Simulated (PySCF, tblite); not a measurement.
# C3H4S3: changes of charge, electronic excitations, part 2 of 2

tblite 0.8.0 and PySCF 2.14.0. Atoms count from 0. The steps go on from the part before.

### 6 Single point (C3H4S3): wB97X-D3(BJ)/ma-def2-TZVP

Geometry: PBE0-D3(BJ)/def2-SVP.

What the job is given:

```
{"job": {"kind": "sp", "xc": "wB97X", "basis": "ma-def2-TZVP", "d3": "d3bj", "grid": 2}, "charge": 0, "multiplicity": 1}
S      3.248900     0.393389    -0.840055
C      1.682586     0.204214    -0.437103
S      0.822483    -1.317100    -0.608802
C     -0.654891    -0.828677     0.329915
C     -0.901921     0.641919     0.062071
S      0.691759     1.502359     0.209437
H     -0.473447    -1.016908     1.399759
H     -1.497804    -1.452611    -0.003736
H     -1.597559     1.080154     0.793705
H     -1.301304     0.804318    -0.951337
```

Log:

```text
coarse grid: 10616 points
cycle   1  E = -1311.3543293571  dE =  1.119e+00  |g| = 6.032e-01  |ddm| = 2.528e+00
cycle   2  E = -1311.3049553918  dE =  4.937e-02  |g| = 8.433e-01  |ddm| = 1.203e+00
cycle   3  E = -1311.4707484552  dE = -1.658e-01  |g| = 5.706e-02  |ddm| = 6.049e-01
cycle   4  E = -1311.4718439464  dE = -1.095e-03  |g| = 3.940e-02  |ddm| = 1.209e-01
cycle   5  E = -1311.4723449341  dE = -5.010e-04  |g| = 1.117e-02  |ddm| = 4.245e-02
cycle   6  E = -1311.4724245941  dE = -7.966e-05  |g| = 3.591e-03  |ddm| = 2.890e-02
cycle   7  E = -1311.4724409205  dE = -1.633e-05  |g| = 1.710e-03  |ddm| = 1.617e-02
cycle   8  E = -1311.4724436204  dE = -2.700e-06  |g| = 5.724e-04  |ddm| = 6.764e-03
final grid: 90352 points
cycle   9  E = -1311.4755111982  dE = -3.146e-05  |g| = 4.007e-03  |ddm| = 3.575e-02
cycle  10  E = -1311.4755113600  dE = -1.617e-07  |g| = 3.992e-03  |ddm| = 5.253e-03
cycle  11  E = -1311.4755146959  dE = -3.336e-06  |g| = 5.270e-04  |ddm| = 2.903e-03
cycle  12  E = -1311.4755147668  dE = -7.097e-08  |g| = 2.475e-04  |ddm| = 6.507e-04
cycle  13  E = -1311.4755147861  dE = -1.931e-08  |g| = 6.696e-05  |ddm| = 3.395e-04
cycle  14  E = -1311.4755147889  dE = -2.725e-09  |g| = 2.964e-05  |ddm| = 1.421e-04
converged SCF energy = -1311.4755147889
```

Run time: 14 s. Hardware: 1 thread of Intel Xeon 6975P-C, shared host; peak memory 1.1 GiB.

### 7 Single point (C₃H₄S₃+ (doublet)): wB97X-D3(BJ)/ma-def2-TZVP

Geometry: PBE0-D3(BJ)/def2-SVP, that of another charge or spin state.

The job, as its differences from that of step 6:

```diff
@@ -1,2 +1,2 @@
-{"job": {"kind": "sp", "xc": "wB97X", "basis": "ma-def2-TZVP", "d3": "d3bj", "grid": 2}, "charge": 0, "multiplicity": 1}
+{"job": {"kind": "sp", "xc": "wB97X", "basis": "ma-def2-TZVP", "d3": "d3bj", "grid": 2}, "charge": 1, "multiplicity": 2}
 S      3.248900     0.393389    -0.840055
```

Log:

```text
final grid: 90352 points
cycle   1  E = -1311.1643494604  dE = -5.457e-10  |g| = 1.432e-05  |ddm| = 3.389e-05
converged SCF energy = -1311.1643494604
```

Run time: 73 s. Hardware: 1 thread of Intel Xeon 6975P-C, shared host; peak memory 1.4 GiB.

### 8 Single point (C₃H₄S₃): wB97X-D3(BJ)/ma-def2-TZVP

Geometry: PBE0-D3(BJ)/def2-SVP, that of another charge or spin state.

What the job is given:

```
{"job": {"kind": "sp", "xc": "wB97X", "basis": "ma-def2-TZVP", "d3": "d3bj", "grid": 2}, "charge": 0, "multiplicity": 1}
S      2.750969     1.854591    -0.520892
C      1.373939     0.928181    -0.267457
S      1.315722    -0.711054    -0.761764
C     -0.231110    -1.067152     0.143631
C     -1.083456     0.177526     0.087088
S     -0.006484     1.596831     0.494373
H      0.036414    -1.362418     1.170051
H     -0.708860    -1.918799    -0.365570
H     -1.888370     0.161166     0.838471
H     -1.519643     0.358441    -0.907609
```

Log:

```text
coarse grid: 10616 points
cycle   1  E = -1311.3411549808  dE =  1.164e+00  |g| = 6.197e-01  |ddm| = 2.527e+00
cycle   2  E = -1311.2802236489  dE =  6.093e-02  |g| = 8.866e-01  |ddm| = 1.346e+00
cycle   3  E = -1311.4670889558  dE = -1.869e-01  |g| = 5.740e-02  |ddm| = 6.795e-01
cycle   4  E = -1311.4681887348  dE = -1.100e-03  |g| = 3.905e-02  |ddm| = 1.290e-01
cycle   5  E = -1311.4686693725  dE = -4.806e-04  |g| = 1.141e-02  |ddm| = 4.249e-02
cycle   6  E = -1311.4687433758  dE = -7.400e-05  |g| = 3.379e-03  |ddm| = 2.908e-02
cycle   7  E = -1311.4687574546  dE = -1.408e-05  |g| = 1.512e-03  |ddm| = 1.604e-02
cycle   8  E = -1311.4687597769  dE = -2.322e-06  |g| = 5.538e-04  |ddm| = 6.311e-03
final grid: 90352 points
cycle   9  E = -1311.4719042753  dE = -3.282e-05  |g| = 4.015e-03  |ddm| = 3.674e-02
cycle  10  E = -1311.4719044588  dE = -1.835e-07  |g| = 4.011e-03  |ddm| = 5.484e-03
cycle  11  E = -1311.4719078368  dE = -3.378e-06  |g| = 5.296e-04  |ddm| = 2.997e-03
cycle  12  E = -1311.4719079086  dE = -7.184e-08  |g| = 2.574e-04  |ddm| = 6.786e-04
cycle  13  E = -1311.4719079294  dE = -2.083e-08  |g| = 7.253e-05  |ddm| = 3.621e-04
cycle  14  E = -1311.4719079325  dE = -3.013e-09  |g| = 3.041e-05  |ddm| = 1.447e-04
converged SCF energy = -1311.4719079325
```

Wall time 13 s (1 thread of Intel Xeon 6975P-C, shared host); peak memory 1.1 GiB.

### 9 Changes of charge: wB97X-D3(BJ)/ma-def2-TZVP

This step combines the energies above: geometries from PBE0-D3(BJ)/def2-SVP, zero-point and thermal terms from PBE0-D3(BJ)/def2-SVP.

What the job is given:

```
{"job": {"kind": "rx", "dirs": [1], "geom": {"xc": "PBE0", "basis": "def2-SVP", "d3": "d3bj", "grid": 1}, "hess": 1, "level": {"xc": "wB97X", "basis": "ma-def2-TZVP", "d3": "d3bj"}}, "charge": 0, "multiplicity": 1}
S      3.248900     0.393389    -0.840055
C      1.682586     0.204214    -0.437103
S      0.822483    -1.317100    -0.608802
C     -0.654891    -0.828677     0.329915
C     -0.901921     0.641919     0.062071
S      0.691759     1.502359     0.209437
H     -0.473447    -1.016908     1.399759
H     -1.497804    -1.452611    -0.003736
H     -1.597559     1.080154     0.793705
H     -1.301304     0.804318    -0.951337
```

Output (the driver's rows laid out field by field):

```text
ionisation and electron attachment, wB97X-D3(BJ)/ma-def2-TZVP // PBE0-D3(BJ)/def2-SVP

row 1
  change                  oxidation
  charge                  1
  multiplicity            2
  vertical_ev             8.4672
  vertical_s2             0.757
  formula                 C3H4S3
  smiles                  [S+]=C1SCCS1
  kept                    yes
  pieces                  1
  point_group             C2
  adiabatic_electronic_ev 8.3504
  adiabatic_ev            8.344
  free_energy_ev          8.3247
  s2                      0.756
  bonds_moved             0 1 1.628 1.679; 1 5 1.756 1.713; 1 2 1.756 1.713; 4 5 1.817 1.828
  spin_on                 0 S 0.979
  charge_moved            0 S 0.533; 5 S 0.164; 2 S 0.163
  vertical_back_ev        8.2522
  relaxation_parent_ev    0.0981
  relaxation_ion_ev       0.1169
  reorganisation_ev       0.215
```

Wall time 11 min (1 thread of Intel Xeon 6975P-C, shared host); peak memory 1.3 GiB.

Some single points behind these values are not shown above.

Energy taken up on oxidation, or given off on reduction (eV; adiabatic with zero-point energy):

| change | product | vertical | adiabatic | free energy | reorganisation | ⟨S²⟩ |
| --- | --- | --- | --- | --- | --- | --- |
| oxidation (multiplicity 2) | [S+]=C1SCCS1 | 8.47 | 8.34 | 8.32 | 0.21 | 0.76 |

On oxidation to multiplicity 2 charge changes most on S0 (+0.53 e), S5 (+0.16 e), S2 (+0.16 e); the spin sits on S0 (0.98); the bond S0–C1 goes from 1.628 to 1.679 Å.

### 10 Electronic excitations: TDDFT PBE0/def2-SVPD

The job, as its differences from that of step 9:

```diff
@@ -1,2 +1,2 @@
-{"job": {"kind": "rx", "dirs": [1], "geom": {"xc": "PBE0", "basis": "def2-SVP", "d3": "d3bj", "grid": 1}, "hess": 1, "level": {"xc": "wB97X", "basis": "ma-def2-TZVP", "d3": "d3bj"}}, "charge": 0, "multiplicity": 1}
+{"job": {"kind": "uv", "xc": "PBE0", "basis": "def2-SVPD", "nstates": 6, "ntriplets": 0}, "charge": 0, "multiplicity": 1}
 S      3.248900     0.393389    -0.840055
```

Level: TDDFT PBE0/def2-SVPD, vertical, gas phase, core orbitals frozen in the response.

Log:

```text
coarse grid: 10616 points
cycle   1  E = -1310.1417311264  dE =  8.380e-01  |g| = 3.445e-01  |ddm| = 4.636e+00
cycle   2  E = -1309.9978341547  dE =  1.439e-01  |g| = 7.839e-01  |ddm| = 1.694e+00
cycle   3  E = -1310.1827380317  dE = -1.849e-01  |g| = 5.476e-02  |ddm| = 1.179e+00
cycle   4  E = -1310.1834729804  dE = -7.349e-04  |g| = 2.741e-02  |ddm| = 1.422e-01
cycle   5  E = -1310.1836513058  dE = -1.783e-04  |g| = 1.236e-02  |ddm| = 6.101e-02
cycle   6  E = -1310.1837020144  dE = -5.071e-05  |g| = 1.817e-03  |ddm| = 2.285e-02
cycle   7  E = -1310.1837027650  dE = -7.507e-07  |g| = 8.888e-04  |ddm| = 5.695e-03
final grid: 90352 points
cycle   8  E = -1310.3083740145  dE = -6.865e-06  |g| = 1.109e-02  |ddm| = 7.211e-02
cycle   9  E = -1310.3083154712  dE =  5.854e-05  |g| = 1.835e-02  |ddm| = 3.787e-02
cycle  10  E = -1310.3084032191  dE = -8.775e-05  |g| = 2.914e-03  |ddm| = 2.742e-02
cycle  11  E = -1310.3084057425  dE = -2.523e-06  |g| = 4.763e-04  |ddm| = 4.984e-03
cycle  12  E = -1310.3084058049  dE = -6.238e-08  |g| = 9.336e-05  |ddm| = 9.514e-04
cycle  13  E = -1310.3084058068  dE = -1.854e-09  |g| = 4.158e-05  |ddm| = 2.143e-04
cycle  14  E = -1310.3084058073  dE = -4.995e-10  |g| = 1.354e-05  |ddm| = 9.731e-05
converged SCF energy = -1310.3084058073

Static polarisability (au): isotropic 98.901, principal 66.472 97.191 133.041

Singlet excitations
state   eV       nm        f      main configurations
  1   2.8711    431.8   0.00046   H->L 0.97
  2   4.4454    278.9   0.18182   H-1->L 0.91
  3   4.4941    275.9   0.06562   H-2->L 0.88, H->L+1 0.09
  4   4.8176    257.4   0.00478   H->L+1 0.85, H-2->L 0.08
  5   5.1424    241.1   0.00239   H-1->L+1 0.91
  6   5.3893    230.1   0.00099   H-2->L+1 0.92
```

Wall time 12 s (1 thread of Intel Xeon 6975P-C, shared host); peak memory 0.89 GiB.

Frontier orbitals and where they lie:

| orbital | eV | atoms |
| --- | --- | --- |
| HOMO−3 | -9.56 | S2 35 %, S5 35 %, C4 8 % |
| HOMO−2 | -7.56 | S5 36 %, S2 36 %, C1 10 % |
| HOMO−1 | -7.07 | S0 45 %, C1 16 %, S2 16 % |
| HOMO | -6.57 | S0 71 %, C1 13 %, S5 6 % |
| LUMO | -2.06 | C1 37 %, S0 33 %, S2 13 % |
| LUMO+1 | -0.61 | S5 31 %, S2 31 %, C1 11 % |
| LUMO+2 | 0.31 | S5 18 %, S2 18 %, S0 12 % |

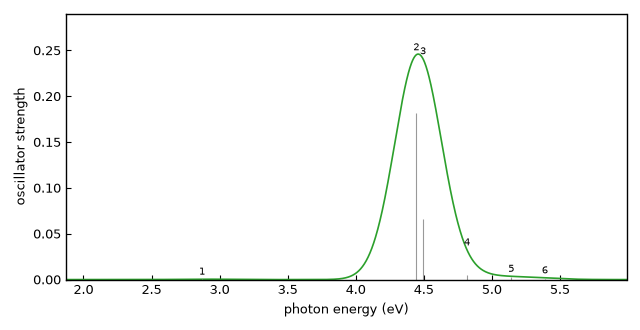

Absorption spectrum from the 6 singlet states computed; above the last one it falls off for lack of states. Lines are broadened to a width of 0.40 eV (Gaussian).

Ground-state properties from the same run:

| property | computed |
| --- | --- |
| dipole moment (D) | 5.17 |
| polarisability (Å³) | 14.66 |
| HOMO–LUMO gap (eV) | 4.52 |
| −ε(HOMO) (eV) | 6.57 |

### 11 Spectra of the species

The job, as its differences from that of step 10:

```diff
@@ -1,2 +1,2 @@
-{"job": {"kind": "uv", "xc": "PBE0", "basis": "def2-SVPD", "nstates": 6, "ntriplets": 0}, "charge": 0, "multiplicity": 1}
+{"job": {"kind": "rx", "dirs": [1], "geom": {"xc": "PBE0", "basis": "def2-SVP", "d3": "d3bj", "grid": 1}, "hess": 1, "level": {"xc": "wB97X", "basis": "ma-def2-TZVP", "d3": "d3bj"}, "spectra": true}, "charge": 0, "multiplicity": 1}
 S      3.248900     0.393389    -0.840055
```

Log:

```text
uv S=C1SCCS1 +0: TDDFT PBE0/def2-SVPD, vertical, gas phase, core orbitals frozen in the response
epr [S+]=C1SCCS1 +1: UKS B3LYP, pcH-1 on C H S, non-relativistic, mean-field spin-orbit, GIAO
```

It took 42 s on 1 thread of Intel Xeon 6975P-C, shared host; peak memory 1 GiB.

This step only lists the spectra that were run on the species above.

### 12 Summary of results

The summary covers parts 1 to 2.

```
                                     quantity                                value
    strongest single infrared mode (GFN2-xTB)                1086 cm⁻¹, 144 km/mol
                 zero-point energy (GFN2-xTB)                        39.6 kcal/mol
                                  point group                                   C2
         rotational constants (main isotopes)                 3.15, 1.72, 1.15 GHz
ionisation energy (wB97X-D3(BJ)/ma-def2-TZVP)  vertical 8.47 eV, adiabatic 8.34 eV
              lowest singlet (PBE0/def2-SVPD)          2.87 eV (432 nm), f = 0.000
     brightest single state of those computed          state 2, 4.45 eV, f = 0.182
```

No mode is imaginary among the 24: a minimum at this level. The strongest single mode, at 1086 cm⁻¹, moves mainly C1. GFN2-xTB is a fitted tight-binding method: band positions and strengths are rough. Its intensities can rank the bands wrongly. Relaxing lowered the energy by 0.014 eV in 2 steps; the close pair that moved most is C4–H8, from 1.088 to 1.101 Å (PBE0/def2-SVP). At wB97X-D3(BJ)/ma-def2-TZVP, relaxation with the zero-point term after oxidation moves the energy taken up from 8.47 eV (vertical) to 8.34 eV (adiabatic, with zero-point energy). The lowest singlet, at 2.87 eV, is HOMO→LUMO 0.97 and is dark; of the 6 states computed, the strongest absorption comes from state 2 at 4.45 eV.
